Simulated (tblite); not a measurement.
## Run report: C₂H₈O₂Si₃, geometry relaxation

System: C₂H₈O₂Si₃.
Method: GFN2-xTB geometry optimisation, gas phase (tblite 0.8.0).

It belongs to a series of runs on one base structure; here: constitutional isomer.

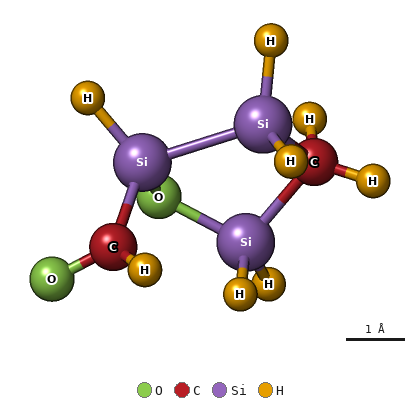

Fig. 1: The input geometry (ball-and-stick view, seen at a tilt). Bond lengths as drawn: C–H 1.08 to 1.10 Å, C–O 1.23 Å, C–Si 1.83 to 1.89 Å, H–Si 1.45 to 1.47 Å, O–Si 1.71 to 1.73 Å and Si–Si 2.25 Å.

### The input
```
{"job": {"kind": "relax", "xc": "GFN2-xTB", "basis": "xTB"}, "charge": 0, "multiplicity": 1}
O      3.235300     0.943800     0.320800
C      2.055800     1.014200     0.656800
Si     1.080500    -0.537300     0.745000
O      0.981100    -1.121700    -0.876000
Si    -0.168100    -0.070200    -1.570400
C     -1.739400    -0.458300    -0.629700
Si    -1.097700    -0.110800     1.112800
H      1.684100     1.996300     0.914900
H      1.601500    -1.531900     1.681000
H      0.234500     1.307900    -1.258800
H     -0.318800    -0.278700    -3.018300
H     -1.925500    -1.536000    -0.739800
H     -2.590000     0.183400    -0.886600
H     -1.325500     1.269100     1.497400
H     -1.712200    -1.061700     2.029100
```

The first line tells a small driver script what to run in tblite; the rest is the geometry in Å.

Machine: 1 CPU thread, shared host.

Run as:
```bash
OMP_NUM_THREADS=1 python <driver script> task.json out
```

### What the program printed
```
step      E/eV     max force
  0    -589.79934    3.107
  1    -589.99473    3.425
  2    -590.13994    0.766
  3    -590.19806    0.743
  4    -590.35338    0.782
  5    -590.39949    0.666
  6    -590.46624    0.521
  7    -590.49840    0.484
  8    -590.54464    0.636
  9    -590.58580    0.542
 10    -590.62279    0.487
 11    -590.65499    0.491
 12    -590.68027    0.404
 13    -590.69741    0.302
 14    -590.71376    0.356
 15    -590.72870    0.370
 16    -590.74195    0.318
 17    -590.75320    0.258
 18    -590.76149    0.177
 19    -590.76811    0.196
 20    -590.77433    0.271
 21    -590.78190    0.266
 22    -590.79099    0.225
 23    -590.80015    0.233
 24    -590.80894    0.268
 25    -590.81969    0.411
 26    -590.83543    0.462
 27    -590.85540    0.555
 28    -590.87499    0.509
 29    -590.89458    0.432
 30    -590.90865    0.662
 31    -590.92725    0.424
 32    -590.93855    0.549
 33    -590.94819    0.403
 34    -590.95308    0.289
 35    -590.96013    0.198
 36    -590.96513    0.160
 37    -590.96992    0.267
 38    -590.97392    0.460
 39    -590.97942    0.277
 40    -590.98710    0.385
 41    -590.99363    0.323
 42    -590.99899    0.389
 43    -591.00479    0.172
 44    -591.00761    0.509
 45    -591.01136    0.160
 46    -591.01408    0.173
 47    -591.01929    0.137
 48    -591.02133    0.160
 49    -591.02369    0.173
 50    -591.02572    0.128
 51    -591.02763    0.191
 52    -591.02947    0.155
 53    -591.03124    0.182
 54    -591.03340    0.206
 55    -591.03547    0.173
 56    -591.03774    0.168
 57    -591.03989    0.145
 58    -591.04188    0.209
 59    -591.04435    0.198
 60    -591.04763    0.208
 61    -591.05263    0.387
 62    -591.05508    0.100
 63    -591.05637    0.139
 64    -591.05812    0.180
 65    -591.06122    0.157
 66    -591.06620    0.192
 67    -591.07247    0.204
 68    -591.07219    0.705
 69    -591.07756    0.249
 70    -591.07978    0.128
 71    -591.08099    0.131
 72    -591.08208    0.147
 73    -591.08276    0.127
 74    -591.08357    0.071
 75    -591.08483    0.080
 76    -591.08600    0.100
 77    -591.08688    0.102
 78    -591.08765    0.098
 79    -591.08833    0.066
 80    -591.08904    0.124
 81    -591.08985    0.102
 82    -591.09084    0.065
 83    -591.09117    0.047
 84    -591.09139    0.027
 85    -591.09149    0.023
 86    -591.09160    0.020
 87    -591.09172    0.025
 88    -591.09183    0.038
 89    -591.09193    0.026
 90    -591.09201    0.031
 91    -591.09204    0.037
 92    -591.09207    0.031
 93    -591.09210    0.029
 94    -591.09214    0.021
 95    -591.09217    0.012
 96    -591.09219    0.008
```

### Trajectory as extended XYZ (Å, eV, eV/Å), 7 of the 97 frames kept, from step=0 to step=96
```
15
Properties=species:S:1:pos:R:3:forces:R:3 step=0 energy=-589.79934
O     3.2353    0.9438    0.3208   -1.0700   0.2070   0.2460
C     2.0558    1.0142    0.6568    3.0280   0.5100  -0.4710
Si    1.0805   -0.5373    0.7450   -0.5310  -2.4460  -0.6320
O     0.9811   -1.1217   -0.8760   -0.7910   1.7910   1.1500
Si   -0.1681   -0.0702   -1.5704    0.6800  -0.6200  -1.2570
C    -1.7394   -0.4583   -0.6297   -0.1800   0.0810   0.2050
Si   -1.0977   -0.1108    1.1128   -0.6070  -0.2380   0.7300
H     1.6841    1.9963    0.9149   -0.5020   0.6380   0.1840
H     1.6015   -1.5319    1.6810    0.4040  -0.0640  -0.3950
H     0.2345    1.3079   -1.2588    0.0400   0.0650  -0.2470
H    -0.3188   -0.2787   -3.0183    0.3350  -0.1570   0.3200
H    -1.9255   -1.5360   -0.7398   -0.4450   0.5460  -0.0540
H    -2.5900    0.1834   -0.8866    0.1630  -0.6470  -0.1460
H    -1.3255    1.2691    1.4974   -0.2910   0.3180   0.1180
H    -1.7122   -1.0617    2.0291   -0.2340   0.0180   0.2500
15
Properties=species:S:1:pos:R:3:forces:R:3 step=16 energy=-590.74195
O     3.3209    0.9862    0.3913    0.1320  -0.0610   0.1000
C     2.1867    0.9993    0.7882    0.0280  -0.1130   0.0170
Si    1.0949   -0.5970    0.8682   -0.0810  -0.0590  -0.0340
O     0.9471   -0.8017   -0.7604    0.0400   0.0950  -0.0450
Si   -0.1962   -0.0362   -1.6468    0.0710  -0.0080  -0.0720
C    -1.7306   -0.3975   -0.5850   -0.0360  -0.0150  -0.0200
Si   -1.1790   -0.1423    1.2268    0.1690   0.0410   0.1710
H     1.6966    1.9790    0.9450   -0.1430   0.2100   0.0860
H     1.9105   -1.7560    1.2334   -0.0650   0.0860   0.0070
H     0.0993    1.3982   -1.6841   -0.0580   0.0220   0.0020
H    -0.0572   -0.6276   -2.9540   -0.0600  -0.2080  -0.2040
H    -2.0295   -1.4308   -0.7348    0.0660  -0.2030   0.0060
H    -2.5986    0.1784   -0.8696   -0.1400   0.2840  -0.0290
H    -1.5270    1.2368    1.6062    0.0810   0.0830   0.0000
H    -1.9423   -0.9809    2.1537   -0.0030  -0.1530   0.0150
15
Properties=species:S:1:pos:R:3:forces:R:3 step=32 energy=-590.93855
O     3.4657    1.0086    1.1080   -0.5220   0.1200   0.1200
C     2.2588    1.0354    1.0542    0.3320  -0.1250  -0.0960
Si    1.1501   -0.5074    0.7301    0.1090   0.0890  -0.0980
O     1.0171   -0.4602   -0.9091   -0.1320   0.0660  -0.0440
Si   -0.3034   -0.1220   -1.8240   -0.0710  -0.1810   0.1080
C    -1.7493   -0.3200   -0.5919    0.0190   0.0060   0.1160
Si   -1.0732   -0.1511    1.2035   -0.1970   0.0260  -0.0660
H     1.7149    2.0101    1.1006    0.2080   0.0460   0.0150
H     1.8934   -1.7241    0.9934    0.1200  -0.1540  -0.0010
H    -0.2209    1.2506   -2.3005    0.0910   0.0930  -0.0320
H    -0.2728   -1.1347   -2.8677    0.0130  -0.0220  -0.0570
H    -2.1769   -1.3187   -0.6847    0.0250  -0.0200  -0.0640
H    -2.5679    0.3611   -0.8154    0.0470   0.0520   0.0440
H    -1.3292    1.1922    1.7501   -0.0830   0.0180  -0.0260
H    -1.8108   -1.1116    2.0314    0.0420  -0.0130   0.0810
15
Properties=species:S:1:pos:R:3:forces:R:3 step=48 energy=-591.02133
O     3.3628    0.9201    1.7426    0.0050  -0.0460   0.0560
C     2.2988    1.0529    1.1948   -0.0490  -0.0100  -0.0510
Si    1.2160   -0.4013    0.5694    0.0130  -0.0040   0.0110
O     1.0024   -0.2241   -1.0484   -0.1340   0.0190   0.0860
Si   -0.4028   -0.2073   -1.8989    0.0950   0.0160  -0.0660
C    -1.7729   -0.2799   -0.5680    0.0440  -0.0230  -0.0530
Si   -1.0102   -0.1702    1.1914    0.0170   0.0540  -0.0200
H     1.8698    2.0775    1.1052    0.0160   0.0320  -0.0800
H     1.9621   -1.6507    0.6793    0.0420  -0.0270   0.0390
H    -0.3259    1.0294   -2.6691   -0.0650   0.0220   0.0340
H    -0.3848   -1.4015   -2.7421    0.0090   0.0100   0.0430
H    -2.3282   -1.2101   -0.6837   -0.0150   0.0130   0.0330
H    -2.4994    0.5155   -0.7163   -0.0280   0.0080  -0.0430
H    -1.3886    1.1428    1.7511    0.0350  -0.0380   0.0230
H    -1.6037   -1.1850    2.0709    0.0150  -0.0250  -0.0120
15
Properties=species:S:1:pos:R:3:forces:R:3 step=64 energy=-591.05812
O     3.1809    0.8917    2.0253   -0.1410   0.0420  -0.1030
C     2.3198    1.0433    1.1914    0.0940   0.0870   0.0750
Si    1.2203   -0.3827    0.5616   -0.0220   0.0310  -0.0260
O     0.9837   -0.1717   -1.0520   -0.0730   0.0290   0.0170
Si   -0.4187   -0.2099   -1.8982    0.0140   0.0330   0.0080
C    -1.7994   -0.2550   -0.5760    0.0430  -0.0590   0.0350
Si   -1.0129   -0.1804    1.1774   -0.0020   0.0090   0.0350
H     2.1014    2.0759    0.8255    0.0560  -0.0770  -0.0080
H     2.0176   -1.6040    0.6620   -0.0430  -0.0370   0.0050
H    -0.4603    1.0208   -2.6756    0.0670   0.0320  -0.0410
H    -0.3486   -1.4374   -2.6823   -0.0250   0.0000  -0.0340
H    -2.3759   -1.1705   -0.6985   -0.0040  -0.0280   0.0680
H    -2.5150    0.5524   -0.7294    0.0730   0.0030   0.0200
H    -1.3805    1.1007    1.8153    0.0100  -0.0750  -0.0290
H    -1.5169   -1.2650    2.0314   -0.0460   0.0090  -0.0210
15
Properties=species:S:1:pos:R:3:forces:R:3 step=80 energy=-591.08904
O     3.0024    1.0411    2.1485   -0.0730   0.0300  -0.0960
C     2.3541    1.0600    1.1298    0.0690   0.0320   0.0450
Si    1.2018   -0.3664    0.5955   -0.0350   0.0380   0.0150
O     0.9766   -0.1529   -1.0178   -0.0180  -0.0350  -0.0180
Si   -0.4160   -0.1718   -1.8758   -0.0280  -0.0210  -0.0560
C    -1.7969   -0.2785   -0.5567    0.0200   0.0010   0.0060
Si   -1.0357   -0.2248    1.2076    0.0350   0.0090   0.0040
H     2.4037    1.9618    0.4729   -0.0030  -0.0770   0.0590
H     1.9597   -1.6124    0.7206   -0.0100  -0.0070   0.0010
H    -0.4253    1.0828   -2.6159    0.0110   0.0530  -0.0130
H    -0.3555   -1.3508   -2.7372    0.0030   0.0100   0.0480
H    -2.3662   -1.1973   -0.6935    0.0150   0.0050   0.0180
H    -2.5148    0.5288   -0.6955    0.0180  -0.0100   0.0040
H    -1.4315    1.0230    1.8827   -0.0040  -0.0010  -0.0170
H    -1.5610   -1.3345    2.0129    0.0000  -0.0280   0.0020
15
Properties=species:S:1:pos:R:3:forces:R:3 step=96 energy=-591.09219
O     2.9549    1.1053    2.1534   -0.0050   0.0030   0.0060
C     2.3611    1.0607    1.1044    0.0000  -0.0030   0.0010
Si    1.1943   -0.3664    0.6061   -0.0010  -0.0010   0.0000
O     0.9758   -0.1867   -1.0121   -0.0030  -0.0070  -0.0020
Si   -0.4159   -0.1520   -1.8723    0.0000  -0.0030  -0.0050
C    -1.7936   -0.2793   -0.5520    0.0020  -0.0010  -0.0010
Si   -1.0390   -0.2281    1.2145    0.0020   0.0010   0.0010
H     2.4706    1.9042    0.3860    0.0000   0.0010   0.0000
H     1.9354   -1.6200    0.7589    0.0040   0.0020  -0.0040
H    -0.4001    1.1277   -2.5734   -0.0050   0.0000   0.0010
H    -0.3674   -1.3156   -2.7519   -0.0010   0.0050   0.0020
H    -2.3454   -1.2084   -0.6895    0.0000   0.0010   0.0010
H    -2.5264    0.5144   -0.6870    0.0070   0.0020  -0.0040
H    -1.4578    1.0103    1.8903    0.0030   0.0010   0.0000
H    -1.5510   -1.3580    2.0025   -0.0020   0.0000   0.0060
```

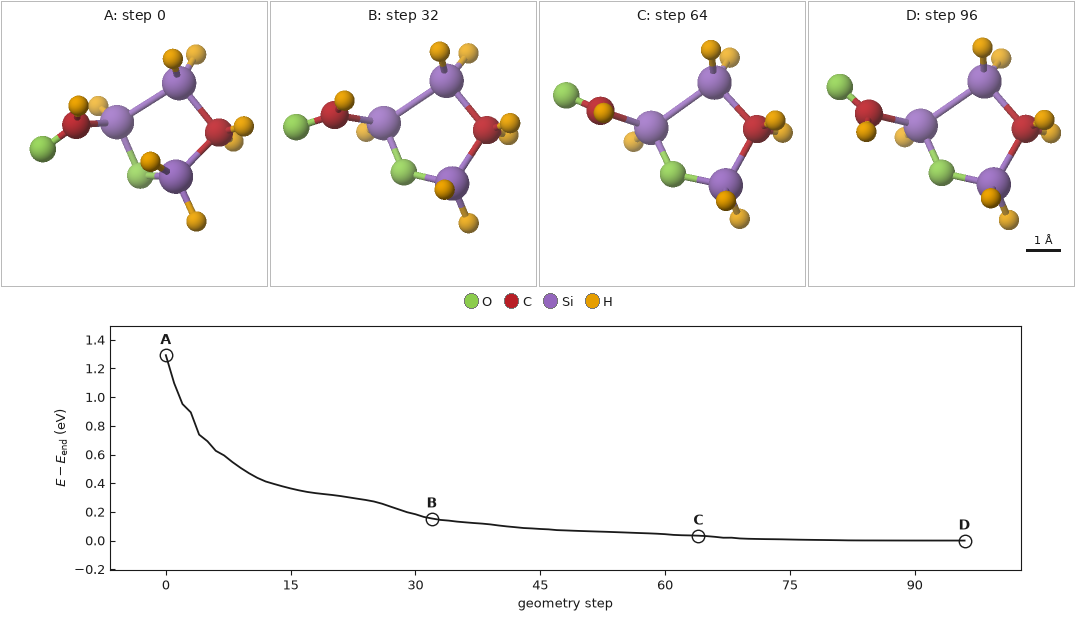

Fig. 2: Frames of the relaxation (ball-and-stick view, seen at a tilt) above the curves, on which the letters mark them (steps are counted from 0).

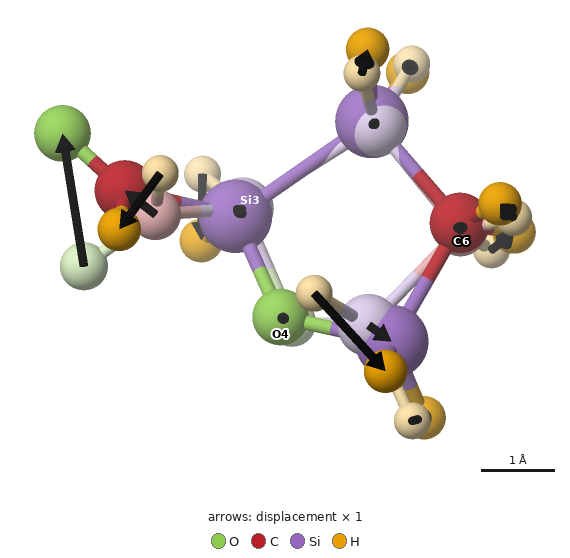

Fig. 3: Start (faint) and end (solid) with the displacements as black arrows, at true length (ball-and-stick view, seen at a tilt). The two geometries are laid on each other by the best rigid fit. After 96 geometry steps the energy has fallen by 1.293 eV. The largest force component goes from 3 to 0.007 eV/Å. The largest move after the best rigid fit is that of O1, 1.88 Å. By element the largest moves are O 1.88 Å, H 1.48 Å, C 0.55 Å, Si 0.39 Å. Among the contacts that change: Si3–O4 1.726 → 1.643 Å, C2–Si3 1.835 → 1.910 Å, Si3–Si7 2.250 → 2.319 Å, O4–Si5 1.705 → 1.636 Å. Among the angles that change: Si3–O4–Si5 102.3° → 129.3°, Si5–C6–Si7 98.1° → 110.5°, H12–C6–H13 114.8° → 105.4°. (Atoms are counted from 1 in the order of the input.)

### Key numbers

- outcome: converged
- total energy: −591.0922 eV
- wall time: 1.4 s
- peak memory: 0.18 GiB

Hardware: one thread of Arm Neoverse N1. The machine was shared with other jobs.
